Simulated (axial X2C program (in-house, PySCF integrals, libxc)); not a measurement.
Relativistic diatomic calculation, with input and output: FrCu

FrCu, single determinant with Ω = 1 (not the lowest found). The distance is the PBE0 minimum at charge 0. Computed at this level: expectation values, HF and Kohn-Sham, two-component X2C with atomic mean-field Coulomb and Gaunt terms, Fr dyall-cv3z, Cu dyall-cv3z (cores contracted) (axial X2C program (in-house, PySCF integrals, libxc)).

**Key numbers**

- outcome: converged; the levels of theory disagree widely
- hardware: 1 thread of Intel Xeon (Granite Rapids), 128 GiB of memory available, shared host
- wall time: 10 s
- peak memory: 0.71 GiB

**Input**
```
{"zs": [87, 29], "q": 0, "bas": ["dyall-cv3z", "dyall-cv3z"], "r0": 3.35, "levels": ["PBE0", "HF", "B3LYP", "r2SCAN", "LDA"], "nst": 2}
```

The line is the task of a batch: nuclear charges, charge, bases, the levels to run, a first guess of the distance and further settings. This report covers the levels named above. The log is that of the reference distance, started from orbitals converged before.

Launched within a batch (the task file carries these settings):
```bash
python <driver script> task.json out
```

**Output**
```
two-component X2C + atomic mean field  PBE0
basis functions 286  fitting functions 1511  grid points 5807
iter        total energy     max residual
   1     -25934.689389924     3.21e-05
   2     -25934.689389924     2.61e-06
converged
one-electron -36193.59465951  Coulomb 10368.19169653  exact exchange -124.66571214  xc functional -382.04485536  nuclear repulsion 422.90595602  atomic mean-field constant -25.48181546
```

**Expectation values by level of theory**

| quantity | PBE0 | HF | B3LYP | r2SCAN | LDA |
| --- | --- | --- | --- | --- | --- |
| effective field for an electron dipole moment (GV/cm) | 7.78 | 0.0683 | 5.34 | 8.52 | 8.17 |
| field gradient at the first nucleus (a.u.) | 0.380 | −0.243 | 0.334 | 0.412 | 0.639 |
| field gradient at the second nucleus (a.u.) | −0.110 | 0.0134 | −0.105 | −0.149 | −0.176 |
| A∥/gI, first nucleus (MHz) | 5160 | 4480 | 5280 | 5210 | 5330 |
| A∥/gI, second nucleus (MHz) | 2070 | 1620 | 2140 | 2170 | 2260 |

Each column comes from one determinant with 2 or more unpaired spinors, which can mix states, in a basis with contracted cores. The levels disagree widely: the effective field runs from 0.0683 to 8.52 GV/cm, the field gradient at the first nucleus runs from −0.243 to 0.639 a.u. and the field gradient at the second nucleus runs from −0.176 to 0.0134 a.u. They may not all have settled in the same state, and these values aren't reliable properties of the molecule.

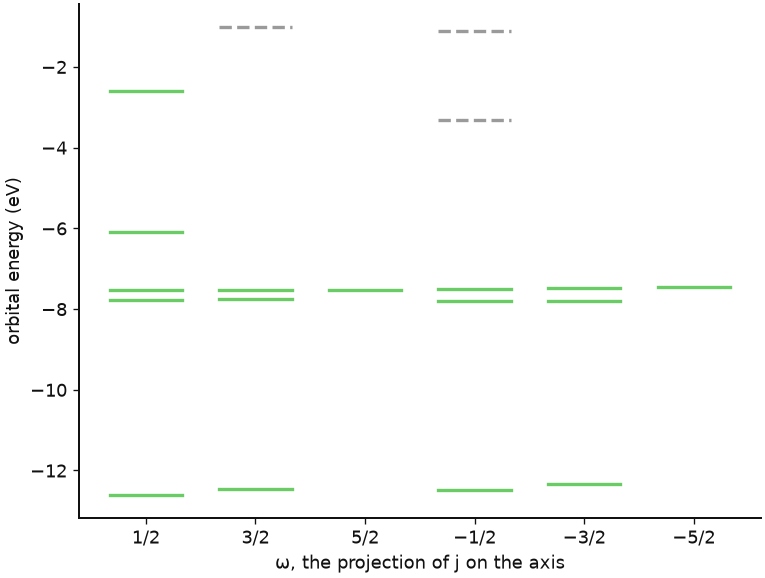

*Orbital energies (PBE0) near the frontier at 3.16 Å, filled (solid) and empty (dashed).*

The highest filled spinor (1/2; 60 % Fr s, 24 % Cu p) lies at −2.59 eV, the lowest empty one (−1/2; 62 % Cu s, 18 % Fr s) at −3.32 eV.
